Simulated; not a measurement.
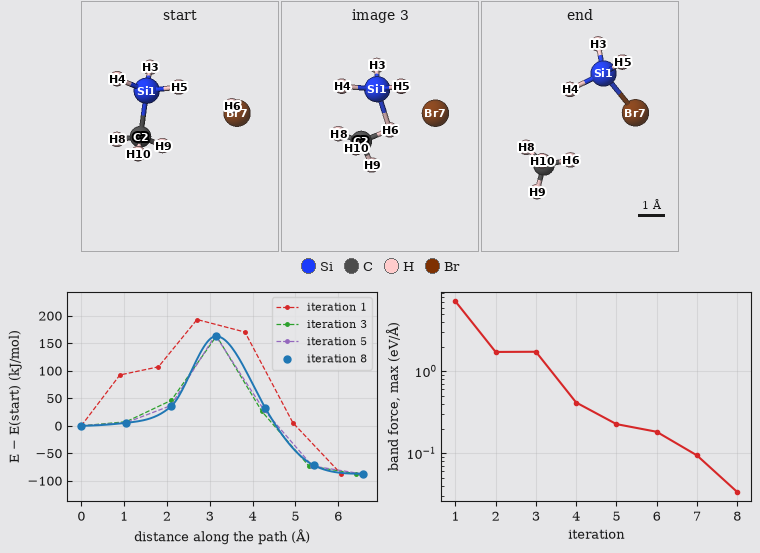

NEB run on CH7BrSi, made up of CH6Si and HBr. Images are numbered from 0 (start) to 6 (end). The plot follows the band through its iterations. A ball-and-stick model, seen at a tilt.

All numbers below come from RKS PBE0-D4/def2-SVP. Set-up: 5 movable images; climbing image; force threshold 0.05 eV/Å; iteration limit 60; spring constant 0.5 eV/Å²; starting path through a guess of the saddle point.

Did the band converge, and can the barrier be trusted?

Answer. The run is converged, with reservations. The band converged in 8 iterations. The largest component of the band force went from 7.1 to 0.034 eV/Å. The climbing image converged on the top of the path. Its curvatures weren't checked. The first iteration put the highest image at 193.3 kJ/mol. Forward barrier 162.9 kJ/mol, backward barrier 249.9 kJ/mol, with image 3 at the top; the reaction energy is −87.0 kJ/mol.

Limits of the set-up: the start holds two separate molecules, 2.5 Å apart at their closest, whose relative position is a soft coordinate.

Cost: the PBE0-D4/def2-SVP path search behind this (10 atoms in its input) took 1.8 min (wall time) on 2 threads of Arm Neoverse V1, with a peak memory of 0.22 GiB. The command was `dft run input.yaml --threads 2 --pin off --max-ram 3072MiB --backend cpu --events-out ev --progress --plain --runs-dir out`. The host was shared, and the program was a development build.
